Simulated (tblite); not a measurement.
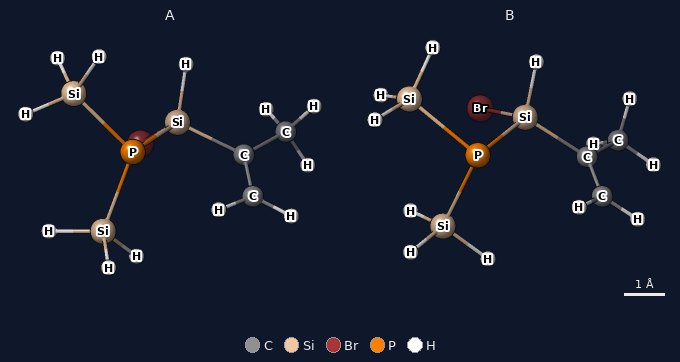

Two geometries of C3H12BrPSi3, drawn at one scale. One is the start of a relaxation, the other its converged end. A ball-and-stick model, seen at a tilt.

The calculation used GFN2-xTB geometry optimisation, gas phase (tblite 0.8.0). 

Q: Which of the two is the end point?

A: Structure B is the relaxed one. Over 176 geometry steps the energy falls by 55.5 kJ/mol. The largest moves after the best rigid fit, 1.08 Å, are those of H atoms. Largest moves by element: H 1.08 Å, Br 1.05 Å, Si 0.59 Å, P 0.45 Å, C 0.40 Å. Among the contacts that change: P–Si 2.173 → 2.232 Å, C–H 1.135 → 1.088 Å, H–Si 1.494 → 1.459 Å, C–Si 1.856 → 1.885 Å. Among the angles between lasting bonds that change: Si–P–Si 116.3° → 103.0°, P–Si–H 116.4° → 105.4°, Si–P–Si 110.0° → 100.2°. Among other motions, groups turn about C–C by about 45°, P–Si by about 40°, P–Si by about 30°. The run took 5 s on 1 thread of Intel(R) Xeon(R) Processor @ 2.70GHz, on a shared host.
